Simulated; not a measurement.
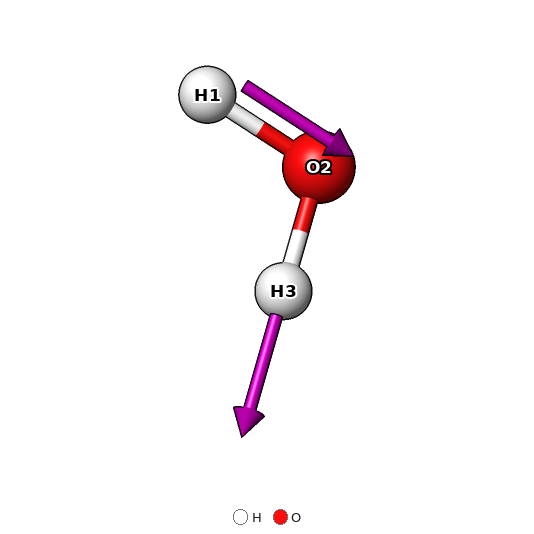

The arrows show one normal mode. Harmonic vibrations computed with RKS PBE0-D4/def2-TZVP at a stationary point of the same level.

### What kind of motion is it?

Mostly out-of-phase stretching of 2 O–H bonds.

### Estimate its harmonic wavenumber.

3959 cm⁻¹; it is mode 3 of 3 counted from the lowest.

Cost: the PBE0-D4/def2-TZVP vibrational analysis behind this (3 atoms in its input) took 0.55 s of wall time on 4 threads of AMD EPYC 7R13. The host was shared with other jobs. The program was a development build.
